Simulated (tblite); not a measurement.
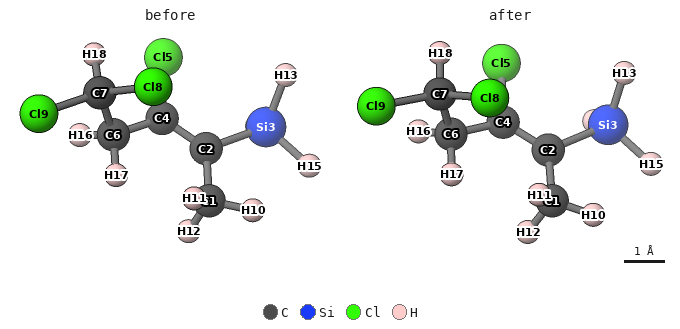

The structure of C5H9Cl3Si before (left) and after (right) a relaxation, at one scale.

A ball-and-stick model, seen at a tilt.

These are results of GFN2-xTB geometry optimisation, gas phase in tblite, not measurements. 

### Describe what moved and what it gained.

After 84 geometry steps the energy has fallen by 8.04 kcal/mol. The atom that moves furthest after the best rigid fit is a Cl atom (0.30 Å). By element the largest moves are Cl 0.30 Å, H 0.27 Å, C 0.11 Å, Si 0.09 Å. Among the contacts that change: C–Si 1.844 → 1.897 Å, C–Cl 1.780 → 1.741 Å, C–H 1.124 → 1.092 Å, C–C 1.471 → 1.501 Å. Bond angles that change, for instance: Cl–C–C 120.0° → 112.7°, C–C–C 122.3° → 128.6°, C–C–H 105.6° → 112.0°.

The GFN2-xTB geometry optimisation behind this (18 atoms in its input) took 1.7 s on one thread of Arm Neoverse N1, with a peak memory of 0.18 GiB. The host was shared with other jobs, which can slow a run.
